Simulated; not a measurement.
# Gate voltage at the highest density: 2H-MoTe2 under Y2CF2 MXene, AB

A layer charged from two gates alike needs a voltage that grows with the carrier density; the slope is e over the total capacitance.

How it was computed: unnamed code, plane waves with PAW datasets (the program's set soft_2), PBE-D3(BJ); isolated slab, charged sheets 4.5 Å from the outer atoms behind model barriers, atoms held, Fermi-Dirac smearing of 0.05 eV. The voltage is that of the gates (their mean) against the layer's Fermi level, from the uncharged case, which has a gap of 0.59 eV.

| run | added electrons (10¹³ per cm²) | gate voltage (V) |
| --- | --- | --- |
| run 1 | 0.50 | 0.39 |
| run 2 | 2.00 | 1.09 |
| run 3 | 6.00 | ? |

**Question.** What value belongs in the row marked “?”, and how far can the other rows tell?

Two rows fix a line: slope = (1.09 − 0.39) / (2.00 − 0.50) = 0.4667, intercept 0.1566. The capacitance is 1.602/0.4667 = 3.43 µF/cm², against 3.94 µF/cm² for plates 4.5 Å apart in vacuum on both sides. The intercept is mostly the shift of the Fermi level from inside the gap to the band edge. At 6.00 it gives 0.4667 × 6.00 + 0.1566 = 2.96 V, beyond the rows fitted. Rounding of the rows alone allows about ±0.032 V there; two rows can't show whether the line holds.

The run itself gives 2.58 V: a miss of −0.38 V, or 14.7 % of the value. The capacitance rises towards the highest density.

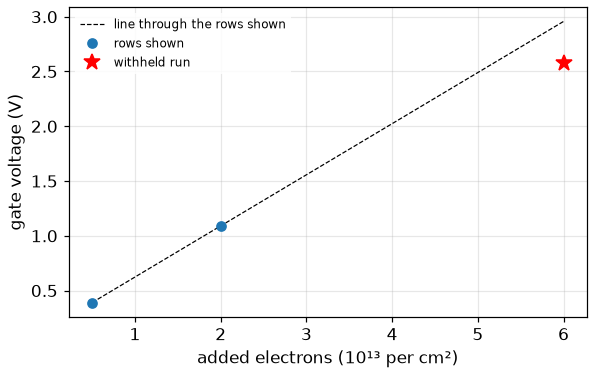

The fit and the withheld run.

Caveats: The gates are model sheets, not atoms, and low densities sample few k-points. Spin-orbit coupling is left out, which changes the bands of elements this heavy.

Wall times in the study that this comes from, which may hold more runs than are used here (PBE-D3(BJ), Y2Te2MoCF2, 8 atoms, cutoff 420 eV), all on 4 threads of Intel Xeon Platinum 8259CL at 2.50GHz (Skylake/Cascade Lake), shared host:

| run | charge | k-mesh | wall time |
| --- | --- | --- | --- |
| cell relaxation | 0 | 12×12×1 | 4 min |
| SCF, bands and DOS | 0 | 36×36×1 | 3.5 min |
| SCF | -0.005422 | 36×36×1 | 5.2 min |
| SCF | +0.005422 | 36×36×1 | 4.9 min |
| SCF | -0.021684 | 36×36×1 | 4.8 min |
| SCF | +0.021684 | 36×36×1 | 5 min |
| SCF, bands and DOS | -0.065054 | 36×36×1 | 5.4 min |
| SCF, bands and DOS | +0.065054 | 36×36×1 | 5.4 min |
